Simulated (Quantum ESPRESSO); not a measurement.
# Work function of Ti(0001) against the slab's thickness (PBEsol, Quantum ESPRESSO)

How thick must a slab of Ti(0001) be for a steady work function?

All values are computed: Quantum ESPRESSO 7.5, PBEsol, plane waves, scalar-relativistic unless marked; slabs or sheets with vacuum, the vacuum level from the planar mean of the electrostatic potential. 1×1 cells on a fixed bulk lattice, outer layers relaxed.

```
layers  thickness (Å)  work function (eV)
     4            6.5                4.49
     5              ?                   ?
     6           11.2                4.46
     7           13.5                4.47
```

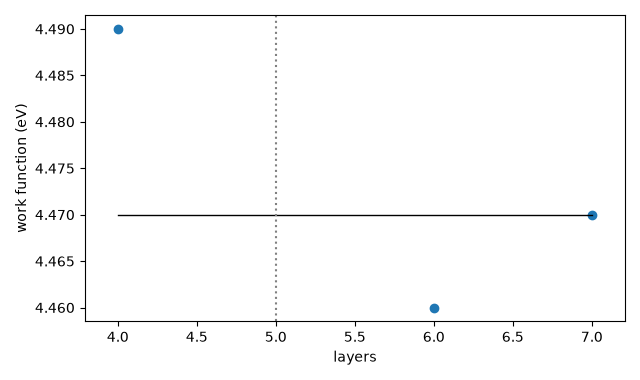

The shown rows (points), the fit (line) and the place of the withheld row (dotted).

**Fit.** The shown values lie within 0.02 eV of their mean, 4.47 eV, with no steady drift. The mean serves as the estimate. So the thinnest slabs already hold the value to a few hundredths of an eV.

**The withheld row.** The prediction is the mean = 4.47 eV. The run gave thickness 8.8 Å, work function 4.51 eV. The miss in work function is +0.04 eV, a little over the scatter of the fitted rows.

The k-mesh adds scatter of its own.

Measured cost of this study's runs, whether or not they are used above (PBEsol, Ti, cutoff 544.2 eV), on shared hosts:

| program | run | atoms | k-mesh | hardware | wall time |
| --- | --- | --- | --- | --- | --- |
| Quantum ESPRESSO's pw.x | relaxation of atoms | 4 | 12×12×1 | 4 MPI ranks of Intel Xeon at 2.70GHz | 5.9 min |
| Quantum ESPRESSO's pw.x | SCF | 4 | 18×18×1 | 4 MPI ranks of Intel Xeon at 2.70GHz | 89 s |
| Quantum ESPRESSO's pp.x and average.x | post-processing | 4 | 18×18×1 | 1 thread of Intel Xeon at 2.70GHz | 3.8 s |
| Quantum ESPRESSO's pw.x | relaxation of atoms | 5 | 12×12×1 | 4 MPI ranks of Intel Xeon at 2.50GHz (Skylake/Cascade Lake) | 23 min |
| Quantum ESPRESSO's pw.x | SCF | 5 | 18×18×1 | 4 MPI ranks of Intel Xeon at 2.50GHz (Skylake/Cascade Lake) | 3.4 min |
| Quantum ESPRESSO's pp.x and average.x | post-processing | 5 | 18×18×1 | 1 thread of Intel Xeon at 2.50GHz (Skylake/Cascade Lake) | 4.1 s |
| Quantum ESPRESSO's pw.x | relaxation of atoms | 6 | 12×12×1 | 4 MPI ranks of Arm Neoverse V2 | 12 min |
| Quantum ESPRESSO's pw.x | SCF | 6 | 18×18×1 | 4 MPI ranks of Arm Neoverse V2 | 90 s |
| Quantum ESPRESSO's pp.x and average.x | post-processing | 6 | 18×18×1 | 1 thread of Arm Neoverse V2 | 1.5 s |
| Quantum ESPRESSO's pw.x | relaxation of atoms | 7 | 12×12×1 | 4 MPI ranks of Arm Neoverse V1 | 21 min |
| Quantum ESPRESSO's pw.x | SCF | 7 | 18×18×1 | 4 MPI ranks of Arm Neoverse V1 | 2.9 min |
| Quantum ESPRESSO's pp.x and average.x | post-processing | 7 | 18×18×1 | 1 thread of Arm Neoverse V1 | 1.6 s |

Each time is that of one step. Some steps read the files of earlier runs, which need not all be listed here.

[Logs are printed without paths, hosts, clocks, repeated set-up lines and the standing remarks that a program may print on its own settings, such as how far it seeks lower states.]
